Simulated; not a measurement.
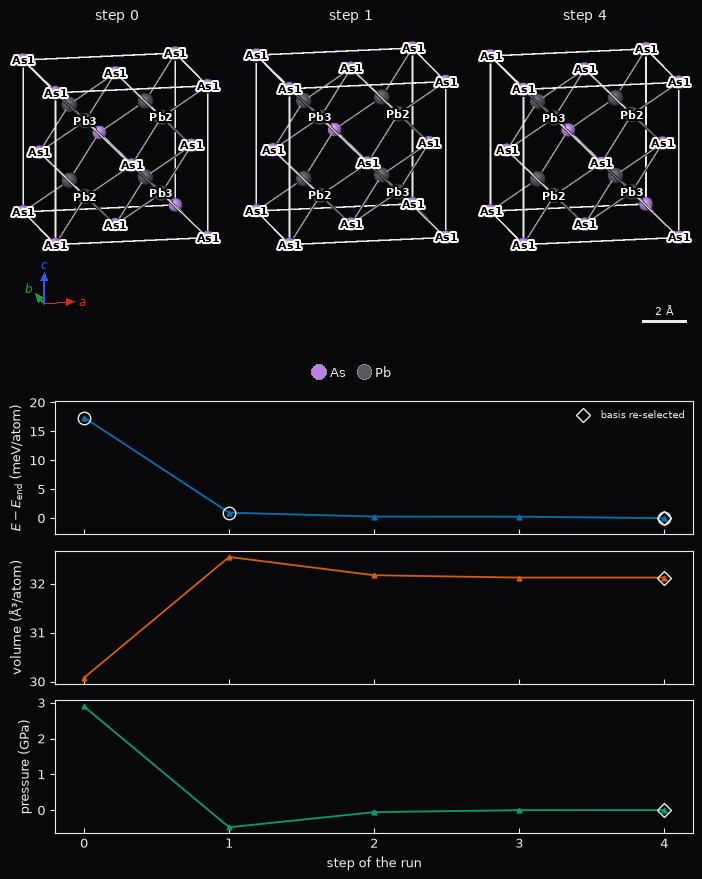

Frames of a relaxation of crystalline AsPb2 (a generated structure, set up in Fm-3m), marked on the history of the run. Style: ball-and-stick. Shown: the conventional cell (4 times the calculation's cell), slightly off an axis. Lengths and directions refer to the drawn axes.

Method: DFT PBE, scalar-relativistic, plane waves, PAW. Settings: plane-wave cutoff 420 eV; k-point mesh 12 × 12 × 12; occupations gaussian; smearing width 0.1 eV; no spin polarisation; cell and atoms relaxed; force threshold 0.01 eV/Å; at most 80 steps.

Describe the path.

Answer. After 3 accepted moves (4 points after the start) the energy has fallen by 17.4 meV per atom. All forces vanish by symmetry, so only the cell relaxes. Pressure: 2.90 GPa at the start and 0.00 GPa at the end. The SCF was repeated once at an unchanged geometry on a basis and grid sized afresh for the cell, which shifted the energy by 0.3 meV per atom at most. The atoms keep their places relative to the cell (all moves are under 0.005 Å). The drawn cell changes as follows: a = b = c 7.120 → 7.278 Å (+2.2 %); the volume changes by +6.8 %. Near-neighbour distances that change, for instance: As1–Pb2 3.083 → 3.151 Å. The space group stays Fm-3m (No. 225). The run took 65 s on 1 thread of Arm Neoverse V1 (shared host), peak memory 0.46 GiB. Energy changes below include the shifts from bases selected anew. From step 0 to 1: volume +8.2 %, energy −16.5 meV per atom. From step 1 to 4: volume −1.3 %, energy −0.9 meV per atom.

```json
{"step": "0", "E − E(0), meV/atom": "0.00", "pressure, GPa": "2.90", "volume, Å³/atom": "30.077", "note": ""}
{"step": "1", "E − E(0), meV/atom": "-16.45", "pressure, GPa": "-0.48", "volume, Å³/atom": "32.545", "note": ""}
{"step": "2", "E − E(0), meV/atom": "-17.12", "pressure, GPa": "-0.05", "volume, Å³/atom": "32.172", "note": ""}
{"step": "3", "E − E(0), meV/atom": "-17.14", "pressure, GPa": "0.00", "volume, Å³/atom": "32.124", "note": ""}
{"step": "4", "E − E(0), meV/atom": "-17.40", "pressure, GPa": "0.00", "volume, Å³/atom": "32.124", "note": "same geometry, new basis"}
```
